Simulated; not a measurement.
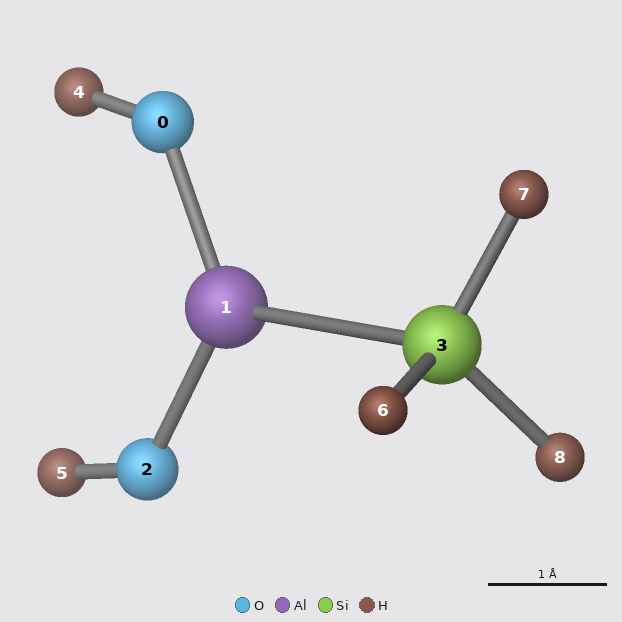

The structure as it stands in the input. Atoms are numbered from 0, in the order of the input.

Input file:

```yaml
crystal:
  periodic: [false, false, false]
  atoms:
    - {symbol: O, position_ang: [-0.376462, 1.492710, -1.454114]}
    - {symbol: Al, position_ang: [0.393354, 0.442612, -0.370277]}
    - {symbol: O, position_ang: [2.071393, 0.387905, -0.144289]}
    - {symbol: Si, position_ang: [-0.972566, -1.094655, 0.928638]}
    - {symbol: H, position_ang: [0.045550, 2.131539, -2.025203]}
    - {symbol: H, position_ang: [2.727298, 0.919818, -0.590380]}
    - {symbol: H, position_ang: [-0.835152, -2.483609, 0.405714]}
    - {symbol: H, position_ang: [-2.414475, -0.730073, 0.876183]}
    - {symbol: H, position_ang: [-0.550339, -1.112546, 2.356729]}
basis:
  gaussian: {orbitals: "6-31G*"}
hamiltonian: {xc: {name: r2SCAN}}
md: {timestep: 1 fs, n_steps: 50, ensemble: nve, temperature: 500, initial_velocities: maxwell_boltzmann, seed: 313}
```

Command:

```sh
dft run in.yaml --threads 2 --pin off --events-out ev --progress --plain --max-ram 4352MiB
```

What the program printed (its end):

```
mean field -18647.73703196 eV, -685.2916960343 hartree, gradient 2.4e-5 eV, S^2 0.000000; 1 other end points of the search recorded, 0 dependent functions left out
the calculation of the forces begins
reference -18647.73704721 eV, -685.2916965949 hartree; 24, 24 occupied and 54, 54 virtual orbitals, 908 factors
md step    50: t =    50.00 fs  T =   208.2 K  F+E_penalty+E_count = -18647.73703196 eV  E_kin = 0.188421 eV  conserved = -18647.54861099 eV  (28 SCF iters)
Total energy: -18647.73704721 eV, -685.2916965949 hartree
Atom 0 at    -0.403937     1.316798    -1.433979 Å, force    -1.072744     0.486135     0.037931 eV/Å
Atom 1 at     0.449153     0.525204    -0.252122 Å, force    -0.212466    -1.229503     1.069084 eV/Å
Atom 2 at     2.144376     0.425470    -0.226905 Å, force    -0.160828    -0.505112     0.692113 eV/Å
Atom 3 at    -1.033186    -1.076977     0.887435 Å, force     0.522014     0.150558     0.489795 eV/Å
Atom 4 at    -0.118677     1.572979    -2.291054 Å, force     0.367992     0.492132    -1.201562 eV/Å
Atom 5 at     2.629888     1.028075    -0.770796 Å, force     0.727461     0.627238    -0.586946 eV/Å
Atom 6 at    -1.193429    -2.072246    -0.215425 Å, force     0.128980    -0.319901     0.163984 eV/Å
Atom 7 at    -2.448995    -0.623727     1.097262 Å, force     0.257986     0.085612     0.198102 eV/Å
Atom 8 at    -0.422797    -1.687417     2.180036 Å, force    -0.558394     0.212840    -0.862502 eV/Å
Dipole moment:     0.261884     0.387089    -0.358415 e Å
```

The calculation finished and met its thresholds.

Run time: the calculation behind this (9 atoms in its input) took 2.5 min of wall time on 2 threads of Arm Neoverse V1. The host was shared with other jobs. The program was a development build.
